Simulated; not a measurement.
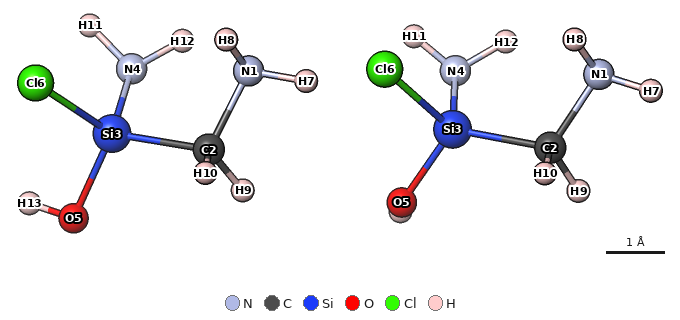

Two geometries of CH7ClN2OSi, drawn at one scale. One is the start of a relaxation, the other its converged end. Style: ball-and-stick. Shown at a tilt.

These are results of RKS r2SCAN-D4/STO-3G, not measurements. (no spin polarisation; force threshold 0.02 eV/Å; at most 40 steps)

Question: Which one is relaxed?

Answer: The left one is the relaxed one. The run prepares the start of a later molecular dynamics calculation, from a guessed geometry. The largest move after the best rigid fit is that of H13, 0.64 Å. Largest moves by element: H 0.64 Å, O 0.35 Å, Cl 0.29 Å, N 0.28 Å, Si 0.09 Å, C 0.04 Å. Among the contacts that change: N4–H11 0.935 → 1.048 Å, Si3–Cl6 2.075 → 2.152 Å, Si3–O5 1.619 → 1.689 Å, N1–H7 0.991 → 1.061 Å. Bond angles that change, for instance: Si3–O5–H13 115.3° → 104.8°, N4–Si3–O5 104.1° → 114.5°, H7–N1–H8 110.8° → 101.5°. Among other motions, groups turn about Si3–O5 by about 65°. The energy falls by 29.9 kcal/mol in 16 geometry steps. Largest force component: 6.3 eV/Å at the start, 0.011 eV/Å at the end.

Limits of the set-up: STO-3G is a minimal basis, so the numbers are rough.

Timing: the r2SCAN-D4/STO-3G relaxation behind this (13 atoms in its input) took 90 s of wall time on one thread of Arm Neoverse V1, with a peak memory of 0.17 GiB. Launch command: `dft run input.yaml --threads 1 --pin off --max-ram 2048MiB --backend cpu --events-out ev --progress --plain --runs-dir out`. The host was shared with other jobs. The program was a development build.
